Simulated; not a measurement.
# Calculations on GaOs$_{12}$

### Relaxation

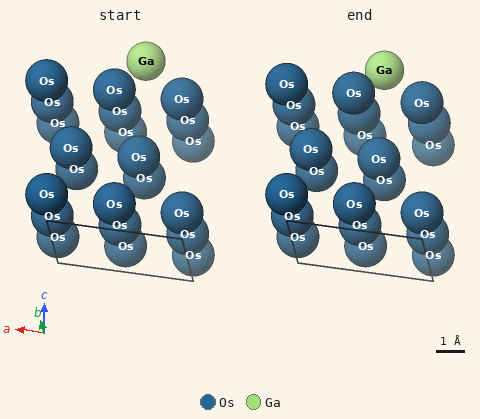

The structure of a slab of composition GaOs$_{12}$ before (left) and after (right) a constrained relaxation, at one scale.

Style: spheres-only. Shown: the cell of the calculation, outlined in the plane, without the vacuum, from a free direction.

It is Ga on Os(0001), set down by a guess. The run was meant to prepare an end point of a later path (adatom hop) calculation, from a guessed geometry; whether the relaxed structure still is that end point isn't judged here. 4 atoms are held fixed.

These are results of DFT PBE, scalar-relativistic, plane waves, PAW, not measurements.

Input file:
```yaml
crystal:
  lattice:
    - [5.48, 0.0, 0.0]
    - [2.74, 4.745819, 0.0]
    - [0.0, 0.0, 15.32646]
  atoms:
    - { symbol: Os, position: [0.0, 0.0, 0.0652466] }
    - { symbol: Os, position: [0.5, 0.0, 0.0652466] }
    - { symbol: Os, position: [0.0, 0.5, 0.0652466] }
    - { symbol: Os, position: [0.5, 0.5, 0.0652466] }
    - { symbol: Os, position: [-0.1666667, 0.3333333, 0.2063901] }
    - { symbol: Os, position: [0.3333333, 0.3333333, 0.2063901] }
    - { symbol: Os, position: [-0.1666667, 0.8333333, 0.2063901] }
    - { symbol: Os, position: [0.3333333, 0.8333333, 0.2063901] }
    - { symbol: Os, position: [0.0, 0.0, 0.3475336] }
    - { symbol: Os, position: [0.5, 0.0, 0.3475336] }
    - { symbol: Os, position: [0.0, 0.5, 0.3475336] }
    - { symbol: Os, position: [0.5, 0.5, 0.3475336] }
    - { symbol: Ga, position: [0.3210906, 0.3417033, 0.4956435] }
basis:
  ecutwfc: 420.0
kpoints:
  mp_grid: { grid: [4, 4, 1] }
hamiltonian:
  xc: pbe
scf:
  occupations: { method: gaussian, width: 0.05 }
  lower_state_search: "off"
relax:
  f_tol: 0.03
  max_steps: 60
  adjacent_minimum: "off"
  constraints: [{ sites: [0, 1, 2, 3] }]
output:
  write_density: true
  write_potential: true
  elf: true
  volumetric_format: npy
```

Run as
```bash
dft run input.yaml --threads 4 --pin off --max-ram 10240MiB --backend cpu --events-out ev --progress --plain --runs-dir out
```

**Summarise the run.**

Ga13 moves most: 0.35 Å at 10° to the normal (−c side). By element the largest moves are Ga 0.35 Å, Os 0.14 Å. The cell doesn't change. Some distances before and after: Os10–Ga13 2.790 → 2.619 Å, Os12–Ga13 2.778 → 2.618 Å, Os11–Ga13 2.734 → 2.618 Å, Os10–Os11 2.740 → 2.844 Å. Bond angles that change, for instance: Os10–Ga13–Os11 59.5° → 65.8°, Os11–Ga13–Os12 59.6° → 65.8°. After 5 geometry steps the energy has fallen by 0.381 eV per cell of the calculation. The largest force component left free by the constraints goes from 1 to 0.0095 eV/Å.

Limits of the set-up: the periodic images lie only 5.5 Å apart, so the values are limited by the cell's size.

### Relaxation

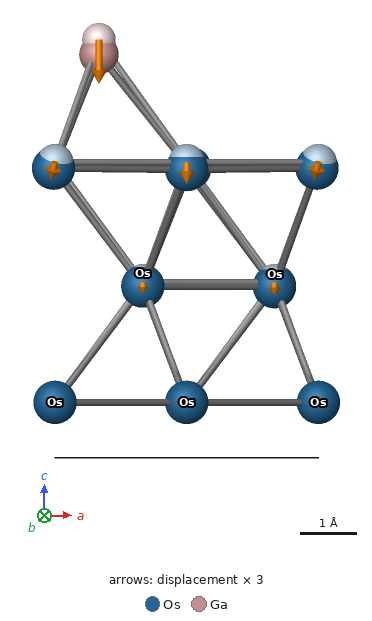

This is a constrained relaxation of a slab of composition GaOs12. The starting structure is drawn faded, the final one solid; orange arrows show the displacements, 3 times their true length.

A ball-and-stick model of the cell of the calculation, outlined in the plane, without the vacuum, seen along the b axis.

It is Ga on Os(0001), set down by a guess. The run was meant to prepare an end point of a later path (adatom hop) calculation, from a guessed geometry; whether the relaxed structure still is that end point isn't judged here. 4 atoms are held fixed.

Theory: DFT PBE, scalar-relativistic, plane waves, PAW. Set-up: plane-wave cutoff 420 eV; k-point mesh 4 × 4 × 1; occupations gaussian; smearing width 0.05 eV; no spin polarisation; atoms relaxed in a fixed cell; force threshold 0.03 eV/Å; at most 60 steps.

Describe the change and its energy.

Answer. The Ga atom moves most: 0.27 Å along the normal (−c). By element the largest moves are Ga 0.27 Å, Os 0.13 Å. The cell doesn't change. Near-neighbour distances that change, for instance: Ga–Os 2.718 → 2.621 Å, Os–Os 2.740 → 2.648 Å, Os–Os 2.740 → 2.832 Å, Os–Os 2.680 → 2.616 Å. Among the angles between lasting bonds that change: Os–Ga–Os 60.5° → 65.4°. Over 5 geometry steps the energy falls by 0.317 eV per cell of the calculation. The largest force component left free by the constraints goes from 1.2 to 0.0042 eV/Å. The run took 20 s on 4 threads of Intel(R) Xeon(R) Platinum 8488C (Sapphire Rapids) (shared host), peak memory 1.4 GiB.

Limits of the set-up: the periodic images lie only 5.5 Å apart, so the values are limited by the cell's size.

### Path

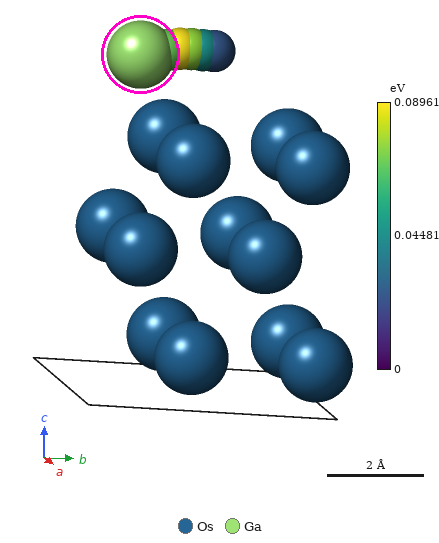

A nudged-elastic-band calculation for Ga on Os(0001) (13 atoms in the cell). Images are numbered from 0 (start) to 6 (end). The start is drawn whole; smaller spheres mark the moving atoms (Ga) in the later images, joined by lines and coloured by the energy of the image relative to the start. The picture is a spheres-only view of the simulation cell, with the vacuum cut short (origin moved), seen slightly off an axis. The moving atom is ringed, with any periodic copies.

All numbers below come from DFT PBE, scalar-relativistic, plane waves, PAW. Settings: plane-wave cutoff 420 eV; k-point mesh 4 × 4 × 1; Gaussian smearing 0.05 eV; 4 atoms held fixed; 5 movable images; climbing image; force threshold 0.03 eV/Å; iteration limit 73; starting path by image-dependent pair potential.

Describe the path and its energy.

The Ga atom travels furthest, 1.58 Å from end to end, on a path that bends up to 0.08 Å away from the straight line. At the highest image its nearest neighbour (Os) is 2.56 Å away, against 2.62 Å at the start. The highest point, image 3, lies 0.090 eV above the start and 0.065 eV above the end; the end is at +0.025 eV relative to the start. The band converged in 5 iterations. The largest component of the band force went from 0.52 to 0.021 eV/Å. The climbing image converged on the top of the path. A check of its curvatures didn't confirm a first-order saddle.

Limits of the set-up: the periodic images lie only 5.5 Å apart, so the values are limited by the cell's size.

The run took 7.1 min on 4 threads of Intel(R) Xeon(R) Platinum 8488C (Sapphire Rapids) (shared host), peak memory 2.9 GiB.
